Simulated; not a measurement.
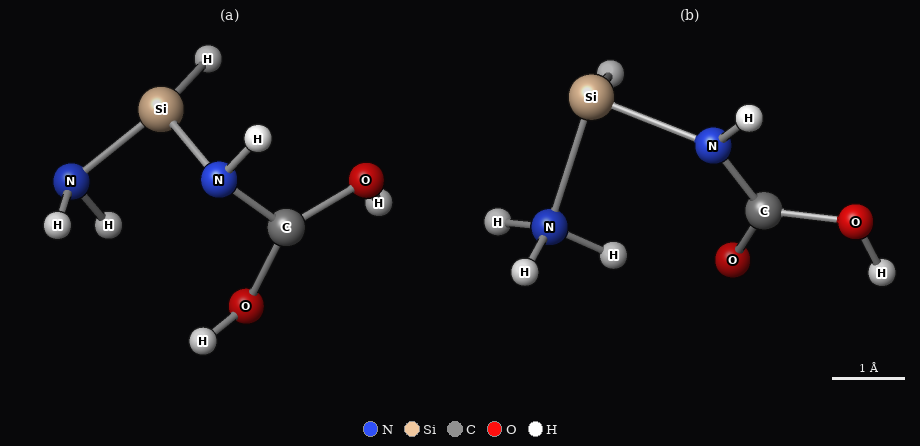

The structure of CH6N2O2Si before (left) and after (right) a relaxation, at one scale.

A ball-and-stick model, seen face on.

The run was meant to prepare an end point of a later path (hydrogen shift) calculation, from a guessed geometry; whether the relaxed structure still is that end point isn't judged here.

Computed with an electronic-structure code, RKS PBE-D4/def2-SVP.

Input file:
```yaml
crystal:
  periodic: [false, false, false]
  atoms:
    - { symbol: "N", position_ang: [-1.229, -1.4265, 0.7795] }
    - { symbol: Si, position_ang: [0.0219, -0.459, 1.3827] }
    - { symbol: "N", position_ang: [1.0449, -0.4775, 0.162] }
    - { symbol: C, position_ang: [0.7804, 0.539, -0.6904] }
    - { symbol: O, position_ang: [-0.4268, 0.3033, -1.549] }
    - { symbol: O, position_ang: [0.9764, 1.8954, -0.3194] }
    - { symbol: H, position_ang: [-0.8174, -2.0942, 0.1939] }
    - { symbol: H, position_ang: [-1.6953, -0.7424, 0.0941] }
    - { symbol: H, position_ang: [-0.4989, 0.8311, 1.9572] }
    - { symbol: H, position_ang: [2.0219, -0.2828, 0.5278] }
    - { symbol: H, position_ang: [-0.3585, -0.5793, -1.8919] }
    - { symbol: H, position_ang: [0.2574, 2.4377, -0.6127] }
basis:
  gaussian: { orbitals: def2-SVP }
hamiltonian:
  xc: pbe
  dispersion: d4
relax:
  f_tol: 0.02
  max_steps: 50
output:
  orbitals: {}
```

Run as
```bash
dft run input.yaml --threads 2 --pin off --max-ram 3072MiB --backend cpu --events-out ev --progress --plain --runs-dir out
```

What changed between the two?

After 21 accepted moves (22 points after the start) the energy has fallen by 469.4 kJ/mol. Largest force component: 8.9 eV/Å at the start, 0.0056 eV/Å at the end. The line search rejected the trial step at point 12 of the run, counted from 0. The largest move after the best rigid fit is that of H11, 1.59 Å. By element the largest moves are H 1.59 Å, O 0.97 Å, N 0.76 Å, Si 0.52 Å, C 0.48 Å. Among the contacts that change: N1–H11 2.935 → 1.067 Å, O5–H11 0.949 → 1.684 Å, Si2–C4 2.423 → 2.914 Å, N1–Si2 1.693 → 2.022 Å. New bonds form: N1–H11 (2.93 → 1.07 Å). Bonds break: O5–H11 (0.95 → 1.68 Å). Bond angles that change, for instance: N1–Si2–H9 111.7° → 85.7°, N3–Si2–H9 121.6° → 95.9°, Si2–N3–C4 110.4° → 128.6°. Cost: 75 s on 2 threads of Intel(R) Xeon(R) Platinum 8259CL CPU @ 2.50GHz (Skylake/Cascade Lake), with other jobs on the host, peak memory 0.18 GiB.
